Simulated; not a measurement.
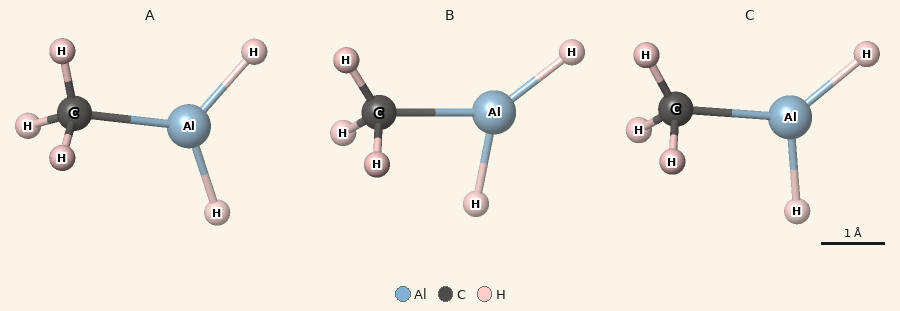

3 geometries from one relaxation of CH5Al, in shuffled order. Style: ball-and-stick. Shown from a free direction.

The run was meant to prepare an end point of a later path (reaction) calculation, from a guessed geometry; whether the relaxed structure still is that end point isn't judged here.

These are results of an electronic-structure code, RHF/6-31G*, not measurements. (no spin polarisation; force threshold 0.03 eV/Å; at most 50 steps)

Q: Order the frames from highest to lowest energy.

A: B, C, A. They are steps 0, 2, 6, at +15.9 kcal/mol, +3.81 kcal/mol relative to the last. The energy falls by 15.9 kcal/mol in 6 geometry steps. Largest force component: 1.8 eV/Å at the start, 0.0067 eV/Å at the end. The atom that moves furthest after the best rigid fit is an H atom (0.73 Å). By element the largest moves are H 0.73 Å, Al 0.24 Å, C 0.08 Å. Near-neighbour distances that change, for instance: Al–H 1.550 → 1.589 Å, Al–C 1.946 → 1.972 Å, Al–H 1.577 → 1.589 Å. Bond angles that change, for instance: C–Al–H 84.8° → 120.0°, C–Al–H 140.0° → 121.4°, H–Al–H 135.2° → 118.6°. The run took 4.2 s on 1 thread of Arm Neoverse V1, on a shared host, peak memory 0.092 GiB.

Limits of the set-up: Hartree-Fock leaves out electron correlation.
